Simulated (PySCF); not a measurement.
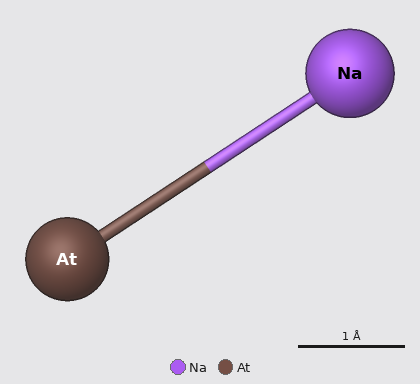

A diatomic species, drawn at its PBE0/def2-SVP (UKS) bond length. State: charge +1, doublet. Singly occupied orbitals: π↑. Program: PySCF 2.14.0; Na def2-SVP, At def2-SVP with ECP60; scalar-relativistic core potentials.

Give the equilibrium distance, the harmonic wavenumber and the dissociation energy to ground-configuration atoms with B2PLYP/def2-SVP (UKS); B97-3/def2-SVP (UKS); BHandHLYP/def2-SVP (UKS); CCSD(T)/def2-SVP (UHF); MP2/def2-SVP (UHF); PBE/def2-SVP (UKS); PBE0/def2-SVP (UKS); SCS-MP2/def2-SVP (UHF); r2SCAN/def2-SVP (UKS).

The species is NaAt(+).

| level | r_e (Å) | ω_e (cm⁻¹) | D_e (eV) |
| --- | --- | --- | --- |
| B2PLYP/def2-SVP (UKS) | 3.232 | 125 | 0.49 |
| B97-3/def2-SVP (UKS) | 3.254 | 117 | 0.42 |
| BHandHLYP/def2-SVP (UKS) | 3.202 | 127 | 0.49 |
| CCSD(T)/def2-SVP (UHF) | 3.288 | 121 | 0.45 |
| MP2/def2-SVP (UHF) | 3.291 | 119 | 0.44 |
| PBE/def2-SVP (UKS) | 3.216 | 127 | 0.54 |
| PBE0/def2-SVP (UKS) | 3.215 | 125 | 0.49 |
| SCS-MP2/def2-SVP (UHF) | 3.293 | 119 | 0.44 |
| r2SCAN/def2-SVP (UKS) | 3.241 | 122 | 0.46 |
